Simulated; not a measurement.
# C24H14 (dbal): levels of theory

The task, for C24H14 (dbal): compare levels of theory; the runs are relaxing the atoms and single point.

Program: an electronic-structure code. Level of theory: DFT custom functional, Gaussian basis def2-SVP, and further levels as typed in the inputs. These are calculated values, not measurements.

### 1 The system as given

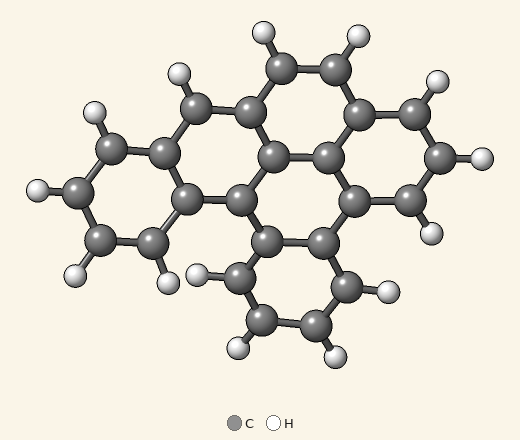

Start, viewed from a chosen angle; carbon grey, hydrogen white.

Structure file:

```xyz
38

C     4.8256   -0.5532    1.0488
C     4.2854    0.7150    1.2171
C     2.9468    0.9606    0.9795
C     2.0309   -0.0378    0.5326
C     2.5808   -1.3167    0.4685
C     3.9356   -1.5870    0.6748
C     1.7412   -2.4261    0.2253
C     0.3533   -2.2278    0.1341
C    -0.4635   -3.3859    0.0540
C    -1.8356   -3.2677   -0.0091
C    -2.4224   -1.9812   -0.0120
C    -3.8293   -1.9226   -0.0535
C    -4.4503   -0.6878   -0.0097
C    -3.6647    0.4620   -0.0010
C    -2.2460    0.4309   -0.0003
C    -1.4295    1.6083   -0.0680
C    -2.0015    2.9183   -0.1952
C    -1.1956    4.0698   -0.4034
C     0.1746    3.9115   -0.5231
C     0.7144    2.6552   -0.3895
C     0.0048    1.5016   -0.0553
C     0.6431    0.1982    0.1992
C    -0.2091   -0.9512    0.1250
C    -1.6059   -0.8334    0.0472
H     5.8563   -0.7480    1.2351
H     4.9588    1.5285    1.5612
H     2.5836    1.9805    1.2090
H     4.3394   -2.5858    0.6046
H     2.1498   -3.4092    0.2146
H    -0.0258   -4.4047    0.0387
H    -2.4429   -4.1694   -0.0584
H    -4.4350   -2.8164   -0.0536
H    -5.5183   -0.6147   -0.0398
H    -4.1855    1.4267   -0.0310
H    -3.0536    3.0858   -0.1688
H    -1.6738    5.0251   -0.5377
H     0.7900    4.7850   -0.7660
H     1.7984    2.5980   -0.5590
```

### 2 Relaxing the atoms: C24H14 (dbal)

Input file input.yaml:

```yaml
crystal:
  periodic: [false, false, false]
  atoms:
    - { symbol: C, position_ang: [4.82559628, -0.5532349, 1.04875497] }
    - { symbol: C, position_ang: [4.28542507, 0.71498612, 1.21706241] }
    - { symbol: C, position_ang: [2.94683259, 0.96057999, 0.97949182] }
    - { symbol: C, position_ang: [2.03087782, -0.03780865, 0.53256622] }
    - { symbol: C, position_ang: [2.58081318, -1.31672427, 0.46854034] }
    - { symbol: C, position_ang: [3.93558323, -1.5870036, 0.67480523] }
    - { symbol: C, position_ang: [1.74116367, -2.42606068, 0.22533953] }
    - { symbol: C, position_ang: [0.3533235, -2.22778852, 0.13409716] }
    - { symbol: C, position_ang: [-0.46346785, -3.38585993, 0.05399245] }
    - { symbol: C, position_ang: [-1.83557513, -3.26773836, -0.00912031] }
    - { symbol: C, position_ang: [-2.42242944, -1.98123889, -0.01199123] }
    - { symbol: C, position_ang: [-3.82925417, -1.92262766, -0.05354083] }
    - { symbol: C, position_ang: [-4.45027792, -0.68780876, -0.00970022] }
    - { symbol: C, position_ang: [-3.66465914, 0.46199715, -0.00096325] }
    - { symbol: C, position_ang: [-2.24598271, 0.43094859, -0.0003065] }
    - { symbol: C, position_ang: [-1.42948594, 1.60830118, -0.06800286] }
    - { symbol: C, position_ang: [-2.00146258, 2.91829238, -0.19518817] }
    - { symbol: C, position_ang: [-1.19557202, 4.06979187, -0.40343609] }
    - { symbol: C, position_ang: [0.17464543, 3.91149699, -0.52307167] }
    - { symbol: C, position_ang: [0.7143511, 2.65516115, -0.38954472] }
    - { symbol: C, position_ang: [0.00483148, 1.50161738, -0.05530415] }
    - { symbol: C, position_ang: [0.64308645, 0.19821272, 0.19915617] }
    - { symbol: C, position_ang: [-0.20906054, -0.95118195, 0.12501947] }
    - { symbol: C, position_ang: [-1.60587022, -0.83344931, 0.04722338] }
    - { symbol: H, position_ang: [5.85634493, -0.74804373, 1.23509788] }
    - { symbol: H, position_ang: [4.95878216, 1.52846163, 1.56122087] }
    - { symbol: H, position_ang: [2.58355236, 1.98048663, 1.20896331] }
    - { symbol: H, position_ang: [4.33935563, -2.58584923, 0.60463088] }
    - { symbol: H, position_ang: [2.14977063, -3.40915118, 0.21462896] }
    - { symbol: H, position_ang: [-0.02584657, -4.40467738, 0.03866159] }
    - { symbol: H, position_ang: [-2.44290079, -4.16937417, -0.05842996] }
    - { symbol: H, position_ang: [-4.43501705, -2.81642708, -0.05361454] }
    - { symbol: H, position_ang: [-5.51832928, -0.61469437, -0.03984206] }
    - { symbol: H, position_ang: [-4.18546851, 1.42670286, -0.03103537] }
    - { symbol: H, position_ang: [-3.05362741, 3.08575486, -0.16878529] }
    - { symbol: H, position_ang: [-1.67382014, 5.02508418, -0.53769527] }
    - { symbol: H, position_ang: [0.79002062, 4.7850006, -0.76600648] }
    - { symbol: H, position_ang: [1.79843928, 2.59798802, -0.55904342] }
basis:
  gaussian: { orbitals: def2-SVP }
hamiltonian:
  xc: { name: B3LYP }
relax:
  f_tol: 0.015
  max_steps: 80
output:
  orbitals: {}
```

Started as:

```sh
dft run input.yaml --threads 8 --pin off --max-ram 20480MiB --backend cpu --events-out ev --progress --plain --runs-dir out
```

The log of the run:

```text
Warning: RAYON_NUM_THREADS=8 ignored (pool sized by the plan → 8); use --threads N
The last accepted step is kept in <dir> (removed where the run ends without a failure and the disk answers)
Engine: dft, aarch64-unknown-linux-gnu
Functional definition: B3LYP
  parameter a0 = 0.2
  parameter ax = 0.72
  parameter ac = 0.81
  exchange = (1 - a0 - ax)*slater_x + ax*b88_x + a0*exact_x
  correlation = (1 - ac)*vwn_rpa_c + ac*lyp_c
4804 factors; integrals over basis functions are off by at most 4.2e-4 eV
mean field evaluation 1: about -25078.7326 eV, gradient 8.3e1 eV
mean field evaluation 2: about -25080.5786 eV, gradient 8.3e1 eV
mean field evaluation 4: about -25098.4855 eV, gradient 9.5e0 eV
mean field evaluation 8: about -25098.8823 eV, gradient 4.8e-1 eV
mean field evaluation 16: about -25098.8829 eV, gradient 2.5e-4 eV
mean field -25098.88289819 eV, -922.3669338747 hartree, gradient 1.4e-5 eV, S^2 0.000000; 0 other end points of the search recorded, 0 dependent functions left out
the calculation of the forces begins
reference -25098.88332029 eV, -922.3669493866 hartree; 79, 79 occupied and 327, 327 virtual orbitals, 4804 factors
relax step   1: F+E_penalty+E_count = -25098.88289819 eV  Δ(F+E_penalty+E_count) = +0.000e0 eV  max|allowed force component| = 2.563e0 eV/Å  Δτ_max = 0.0000 Å  (34 SCF iters, accepted)
these checks for a lower state are left out or cut short: starts, cluster_reference, orbital_swaps, neighbouring_geometries, increment
4804 factors; integrals over basis functions are off by at most 8.3e-4 eV
mean field -25099.38242727 eV, -922.3852912298 hartree, gradient 9.7e-6 eV, S^2 0.000000; 0 other end points of the search recorded, 0 dependent functions left out
the calculation of the forces begins
reference -25099.38285095 eV, -922.3853067998 hartree; 79, 79 occupied and 327, 327 virtual orbitals, 4804 factors
relax step   2: F+E_penalty+E_count = -25099.38242727 eV  Δ(F+E_penalty+E_count) = -4.995e-1 eV  max|allowed force component| = 1.078e0 eV/Å  Δτ_max = 0.1354 Å  (35 SCF iters, accepted)
these checks for a lower state are left out or cut short: starts, cluster_reference, orbital_swaps, neighbouring_geometries, increment
4804 factors; integrals over basis functions are off by at most 4.8e-4 eV
mean field evaluation 32: about -25099.4641 eV, gradient 9.4e-4 eV
mean field -25099.46408813 eV, -922.3882922109 hartree, gradient 2.5e-5 eV, S^2 0.000000; 0 other end points of the search recorded, 0 dependent functions left out
the calculation of the forces begins
reference -25099.46451306 eV, -922.3883078267 hartree; 79, 79 occupied and 327, 327 virtual orbitals, 4804 factors
relax step   3: F+E_penalty+E_count = -25099.46408813 eV  Δ(F+E_penalty+E_count) = -8.166e-2 eV  max|allowed force component| = 5.495e-1 eV/Å  Δτ_max = 0.0909 Å  (34 SCF iters, accepted)
these checks for a lower state are left out or cut short: starts, cluster_reference, orbital_swaps, neighbouring_geometries, increment
4804 factors; integrals over basis functions are off by at most 4.2e-4 eV
mean field -25099.48255847 eV, -922.3889709836 hartree, gradient 2.1e-5 eV, S^2 0.000000; 0 other end points of the search recorded, 0 dependent functions left out
the calculation of the forces begins
reference -25099.48298544 eV, -922.3889866744 hartree; 79, 79 occupied and 327, 327 virtual orbitals, 4804 factors
relax step   4: F+E_penalty+E_count = -25099.48255847 eV  Δ(F+E_penalty+E_count) = -1.847e-2 eV  max|allowed force component| = 2.387e-1 eV/Å  Δτ_max = 0.1757 Å  (33 SCF iters, accepted)
these checks for a lower state are left out or cut short: starts, cluster_reference, orbital_swaps, neighbouring_geometries, increment
4804 factors; integrals over basis functions are off by at most 4.2e-4 eV
mean field -25099.49056202 eV, -922.3892651085 hartree, gradient 1.5e-5 eV, S^2 0.000000; 0 other end points of the search recorded, 0 dependent functions left out
the calculation of the forces begins
reference -25099.49099016 eV, -922.3892808422 hartree; 79, 79 occupied and 327, 327 virtual orbitals, 4804 factors
relax step   5: F+E_penalty+E_count = -25099.49056202 eV  Δ(F+E_penalty+E_count) = -8.004e-3 eV  max|allowed force component| = 2.626e-1 eV/Å  Δτ_max = 0.1572 Å  (33 SCF iters, accepted)
these checks for a lower state are left out or cut short: starts, cluster_reference, orbital_swaps, neighbouring_geometries, increment
4804 factors; integrals over basis functions are off by at most 4.2e-4 eV
mean field -25099.50466725 eV, -922.3897834662 hartree, gradient 1.9e-5 eV, S^2 0.000000; 0 other end points of the search recorded, 0 dependent functions left out
the calculation of the forces begins
reference -25099.50509609 eV, -922.3897992257 hartree; 79, 79 occupied and 327, 327 virtual orbitals, 4804 factors
relax step   6: F+E_penalty+E_count = -25099.50466725 eV  Δ(F+E_penalty+E_count) = -1.411e-2 eV  max|allowed force component| = 4.555e-2 eV/Å  Δτ_max = 0.0633 Å  (33 SCF iters, accepted)
these checks for a lower state are left out or cut short: starts, cluster_reference, orbital_swaps, neighbouring_geometries, increment
4804 factors; integrals over basis functions are off by at most 4.2e-4 eV
mean field -25099.50537888 eV, -922.3898096182 hartree, gradient 1.8e-5 eV, S^2 0.000000; 0 other end points of the search recorded, 0 dependent functions left out
the calculation of the forces begins
reference -25099.50580808 eV, -922.3898253909 hartree; 79, 79 occupied and 327, 327 virtual orbitals, 4804 factors
relax step   7: F+E_penalty+E_count = -25099.50537888 eV  Δ(F+E_penalty+E_count) = -7.116e-4 eV  max|allowed force component| = 2.326e-2 eV/Å  Δτ_max = 0.0196 Å  (35 SCF iters, accepted)
these checks for a lower state are left out or cut short: starts, cluster_reference, orbital_swaps, neighbouring_geometries, increment
4804 factors; integrals over basis functions are off by at most 4.2e-4 eV
mean field evaluation 64: about -25099.5052 eV, gradient 3.2e-1 eV
mean field -25099.50557532 eV, -922.3898168370 hartree, gradient 1.5e-5 eV, S^2 0.000000; 0 other end points of the search recorded, 0 dependent functions left out
the calculation of the forces begins
reference -25099.50600447 eV, -922.3898326081 hartree; 79, 79 occupied and 327, 327 virtual orbitals, 4804 factors
relax step   8: F+E_penalty+E_count = -25099.50557532 eV  Δ(F+E_penalty+E_count) = -1.964e-4 eV  max|allowed force component| = 7.937e-3 eV/Å  Δτ_max = 0.0058 Å  (28 SCF iters, accepted)
4804 factors; integrals over basis functions are off by at most 4.2e-4 eV
mean field -25099.50557532 eV, -922.3898168370 hartree, gradient 1.5e-5 eV, S^2 0.000000; 1 other end points of the search recorded, 0 dependent functions left out
the calculation of the forces begins
reference -25099.50600447 eV, -922.3898326081 hartree; 79, 79 occupied and 327, 327 virtual orbitals, 4804 factors
Total energy: -25099.50600447 eV, -922.3898326081 hartree
Atom 0 at     4.778217    -0.494279     1.126310 Å, force    -0.000289    -0.004790     0.001037 eV/Å
Atom 1 at     4.202049     0.783118     1.332701 Å, force    -0.001500     0.003752     0.001932 eV/Å
Atom 2 at     2.871615     1.010690     1.044806 Å, force     0.002862    -0.003132    -0.005492 eV/Å
Atom 3 at     2.022465    -0.017820     0.532558 Å, force    -0.001005    -0.000058    -0.000444 eV/Å
Atom 4 at     2.590835    -1.339312     0.445860 Å, force     0.001567     0.000525     0.001963 eV/Å
Atom 5 at     3.979796    -1.533255     0.708305 Å, force    -0.001138    -0.001731    -0.002488 eV/Å
Atom 6 at     1.756544    -2.441190     0.162798 Å, force     0.000366    -0.003079    -0.000620 eV/Å
Atom 7 at     0.381500    -2.295279     0.051734 Å, force    -0.000150     0.002725     0.000304 eV/Å
Atom 8 at    -0.479571    -3.445001    -0.079455 Å, force    -0.000438     0.000159    -0.000419 eV/Å
Atom 9 at    -1.830536    -3.314329    -0.104824 Å, force     0.000148     0.000761    -0.000456 eV/Å
Atom 10 at    -2.455752    -2.016710    -0.024377 Å, force     0.002051    -0.000667     0.001362 eV/Å
Atom 11 at    -3.852912    -1.889422     0.022537 Å, force    -0.002114    -0.000041     0.000097 eV/Å
Atom 12 at    -4.444207    -0.631516     0.121613 Å, force     0.001090    -0.000222     0.000125 eV/Å
Atom 13 at    -3.653707     0.516201     0.139773 Å, force    -0.000769     0.000373    -0.000436 eV/Å
Atom 14 at    -2.249195     0.441286     0.066278 Å, force     0.000400    -0.000631    -0.000144 eV/Å
Atom 15 at    -1.398294     1.626433    -0.048247 Å, force    -0.003168    -0.000184    -0.001265 eV/Å
Atom 16 at    -1.956169     2.912298    -0.241881 Å, force     0.000621    -0.001145     0.002732 eV/Å
Atom 17 at    -1.168478     4.019951    -0.509155 Å, force     0.002451    -0.000642    -0.003440 eV/Å
Atom 18 at     0.220038     3.861638    -0.637709 Å, force    -0.004423     0.004590    -0.002233 eV/Å
Atom 19 at     0.794437     2.618655    -0.423213 Å, force    -0.007937    -0.001100     0.005058 eV/Å
Atom 20 at     0.023102     1.483026    -0.061193 Å, force     0.004666     0.003356     0.001199 eV/Å
Atom 21 at     0.630370     0.170802     0.189766 Å, force     0.003264     0.000613    -0.000337 eV/Å
Atom 22 at    -0.198947    -0.973013     0.077041 Å, force    -0.002095     0.000821    -0.000566 eV/Å
Atom 23 at    -1.635526    -0.843613     0.021893 Å, force     0.003230     0.001002     0.000319 eV/Å
Atom 24 at     5.837949    -0.658733     1.336418 Å, force     0.000281     0.000664     0.000048 eV/Å
Atom 25 at     4.811122     1.593222     1.741831 Å, force    -0.002260     0.001263     0.000205 eV/Å
Atom 26 at     2.453222     1.990282     1.265683 Å, force    -0.000929     0.001270    -0.000025 eV/Å
Atom 27 at     4.391041    -2.540554     0.598726 Å, force    -0.000772     0.003486     0.001629 eV/Å
Atom 28 at     2.199120    -3.439080     0.097574 Å, force    -0.001213     0.002046    -0.000792 eV/Å
Atom 29 at    -0.013652    -4.432602    -0.130371 Å, force    -0.001257    -0.001298    -0.000285 eV/Å
Atom 30 at    -2.474495    -4.194911    -0.175424 Å, force     0.000778    -0.000764    -0.000537 eV/Å
Atom 31 at    -4.470812    -2.790713    -0.007547 Å, force    -0.000017     0.000975     0.000326 eV/Å
Atom 32 at    -5.531831    -0.540365     0.176898 Å, force     0.000490     0.001066     0.000361 eV/Å
Atom 33 at    -4.146516     1.486097     0.205706 Å, force     0.000703    -0.002325     0.000149 eV/Å
Atom 34 at    -3.038432     3.038202    -0.218014 Å, force    -0.001221    -0.000304    -0.000120 eV/Å
Atom 35 at    -1.632267     4.997448    -0.662625 Å, force     0.000625    -0.000118     0.000719 eV/Å
Atom 36 at     0.848207     4.708604    -0.924979 Å, force     0.002542    -0.003669     0.001700 eV/Å
Atom 37 at     1.864356     2.507867    -0.583163 Å, force     0.004560    -0.003545    -0.001165 eV/Å
Dipole moment:    -0.010677     0.006798     0.005610 e Å
```

It took 4.7 min on 8 threads of Arm Neoverse V1, shared host; peak memory 4.3 GiB.

Relaxation path:

```
step  energy from step 1 (eV)  largest force component (eV/Å)
   1                   0.0000                          2.5634
   2                  -0.4995                          1.0776
   3                  -0.5812                          0.5495
   4                  -0.5997                          0.2387
   5                  -0.6077                          0.2626
   6                  -0.6218                          0.0455
   7                  -0.6225                          0.0233
   8                  -0.6227                          0.0079
```

Step 1 is the start.

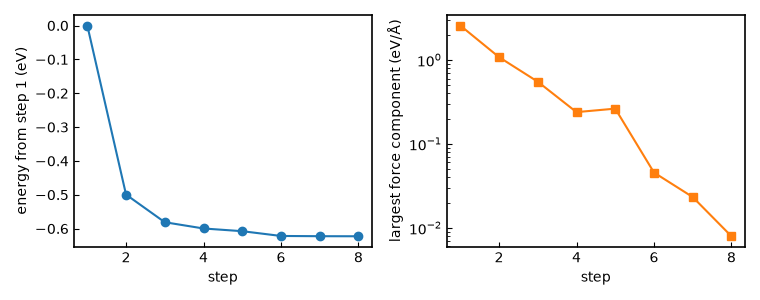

Energy and largest force along the relaxation.

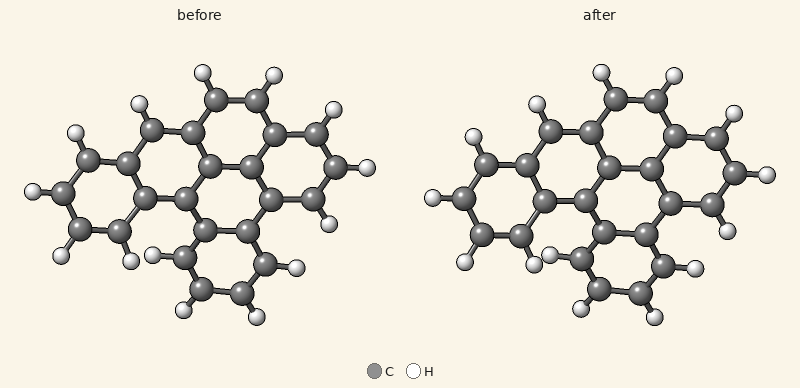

Before and after, at one scale.

Before: Bond lengths (14 of 43 bonds, heavy atoms first): C1–C2 1.389 Å, C2–C3 1.382 Å, C3–C4 1.427 Å, C4–C5 1.394 Å, C1–C6 1.414 Å, C5–C6 1.397 Å, C5–C7 1.412 Å, C7–C8 1.405 Å, C8–C9 1.419 Å, C9–C10 1.379 Å, C10–C11 1.414 Å, C11–C12 1.409 Å, C12–C13 1.383 Å, C13–C14 1.393 Å. Angles (14 of 72 angles, heavy atoms first): C1–C2–C3 121.2°, C2–C1–C6 117.0°, C2–C3–C4 123.5°, C3–C4–C5 113.8°, C3–C4–C22 125.0°, C5–C4–C22 121.2°, C4–C5–C6 123.6°, C4–C5–C7 119.6°, C6–C5–C7 116.7°, C1–C6–C5 120.5°, C5–C7–C8 119.2°, C7–C8–C9 117.2°, C7–C8–C23 121.9°, C9–C8–C23 120.9°.

After: Bond lengths (14 of 43 bonds, heavy atoms first): C1–C2 1.416 Å, C2–C3 1.380 Å, C3–C4 1.429 Å, C4–C5 1.441 Å, C1–C6 1.375 Å, C5–C6 1.427 Å, C5–C7 1.411 Å, C7–C8 1.387 Å, C8–C9 1.442 Å, C9–C10 1.358 Å, C10–C11 1.443 Å, C11–C12 1.404 Å, C12–C13 1.393 Å, C13–C14 1.394 Å. Angles (14 of 72 angles, heavy atoms first): C1–C2–C3 120.7°, C2–C1–C6 119.3°, C2–C3–C4 121.9°, C3–C4–C5 116.6°, C3–C4–C22 124.3°, C5–C4–C22 119.0°, C4–C5–C6 119.8°, C4–C5–C7 119.7°, C6–C5–C7 120.4°, C1–C6–C5 121.2°, C5–C7–C8 121.3°, C7–C8–C9 121.0°, C7–C8–C23 119.6°, C9–C8–C23 119.4°.

### 3 Single point: PBE, Gaussian basis def2-TZVP

It takes the final geometry of step 2.

Input file input.yaml:

```yaml
crystal:
  periodic: [false, false, false]
  atoms:
    - { symbol: C, position_ang: [4.778217, -0.49427938, 1.12631039] }
    - { symbol: C, position_ang: [4.20204913, 0.7831181, 1.33270081] }
    - { symbol: C, position_ang: [2.8716151, 1.01068996, 1.04480591] }
    - { symbol: C, position_ang: [2.02246542, -0.01781963, 0.53255767] }
    - { symbol: C, position_ang: [2.59083459, -1.33931179, 0.44585983] }
    - { symbol: C, position_ang: [3.97979614, -1.53325514, 0.70830462] }
    - { symbol: C, position_ang: [1.75654416, -2.44119, 0.16279781] }
    - { symbol: C, position_ang: [0.38150034, -2.29527937, 0.05173439] }
    - { symbol: C, position_ang: [-0.47957065, -3.44500132, -0.07945464] }
    - { symbol: C, position_ang: [-1.83053597, -3.31432878, -0.10482441] }
    - { symbol: C, position_ang: [-2.45575173, -2.01670985, -0.02437723] }
    - { symbol: C, position_ang: [-3.85291156, -1.8894225, 0.02253743] }
    - { symbol: C, position_ang: [-4.44420677, -0.63151616, 0.12161256] }
    - { symbol: C, position_ang: [-3.65370741, 0.51620122, 0.13977266] }
    - { symbol: C, position_ang: [-2.24919458, 0.44128591, 0.06627824] }
    - { symbol: C, position_ang: [-1.39829405, 1.62643258, -0.04824662] }
    - { symbol: C, position_ang: [-1.95616859, 2.91229761, -0.24188131] }
    - { symbol: C, position_ang: [-1.16847817, 4.01995078, -0.50915453] }
    - { symbol: C, position_ang: [0.220038, 3.86163848, -0.63770859] }
    - { symbol: C, position_ang: [0.79443693, 2.61865502, -0.42321272] }
    - { symbol: C, position_ang: [0.02310205, 1.48302646, -0.06119314] }
    - { symbol: C, position_ang: [0.63036999, 0.17080249, 0.18976577] }
    - { symbol: C, position_ang: [-0.19894653, -0.97301293, 0.07704099] }
    - { symbol: C, position_ang: [-1.63552635, -0.8436126, 0.02189281] }
    - { symbol: H, position_ang: [5.83794865, -0.65873298, 1.33641756] }
    - { symbol: H, position_ang: [4.81112162, 1.59322176, 1.74183094] }
    - { symbol: H, position_ang: [2.453222, 1.99028243, 1.265683] }
    - { symbol: H, position_ang: [4.39104128, -2.5405544, 0.59872557] }
    - { symbol: H, position_ang: [2.19912008, -3.43908011, 0.09757402] }
    - { symbol: H, position_ang: [-0.01365233, -4.43260226, -0.13037121] }
    - { symbol: H, position_ang: [-2.47449522, -4.19491115, -0.17542391] }
    - { symbol: H, position_ang: [-4.47081208, -2.79071303, -0.00754676] }
    - { symbol: H, position_ang: [-5.5318309, -0.54036478, 0.17689833] }
    - { symbol: H, position_ang: [-4.1465155, 1.48609673, 0.20570558] }
    - { symbol: H, position_ang: [-3.03843201, 3.03820159, -0.21801433] }
    - { symbol: H, position_ang: [-1.63226675, 4.9974477, -0.66262474] }
    - { symbol: H, position_ang: [0.84820671, 4.70860415, -0.92497931] }
    - { symbol: H, position_ang: [1.86435595, 2.50786688, -0.58316319] }
basis:
  gaussian: { orbitals: def2-TZVP }
hamiltonian:
  xc: pbe
```

Started as:

```sh
dft run input.yaml --threads 8 --pin off --max-ram 20480MiB --backend cpu --events-out ev --progress --plain --runs-dir out
```

The log of the run:

```text
Warning: RAYON_NUM_THREADS=8 ignored (pool sized by the plan → 8); use --threads N
[... 1 set-up line as earlier in the session ...]
Functional definition: PBE
  parameter kappa = 0.804
  parameter beta = 0.06672455060314922
  exchange = pbe_x(kappa = kappa, mu = beta*pi^2/3)
  correlation = pbe_c(beta = beta)
4936 factors; their error is unknown
mean field evaluation 1: about -25055.4773 eV, gradient 1.2e2 eV
mean field evaluation 2: about -25021.5336 eV, gradient 1.7e2 eV
mean field evaluation 4: about -25092.8162 eV, gradient 2.3e1 eV
mean field evaluation 8: about -25094.1107 eV, gradient 4.6e-1 eV
mean field evaluation 16: about -25093.9055 eV, gradient 2.0e-2 eV
mean field -25093.90547904 eV, -922.1840170946 hartree, gradient 3.2e-5 eV, S^2 0.000000; 0 other end points of the search recorded, 0 dependent functions left out
reference -25093.90555682 eV, -922.1840199530 hartree; 79, 79 occupied and 749, 749 virtual orbitals, 4936 factors
Total energy: -25093.90555682 eV, -922.1840199530 hartree
```

It took 27 s on 8 threads of Arm Neoverse V1, shared host; peak memory 4.8 GiB.

(Part 1 of 2 ends here.)
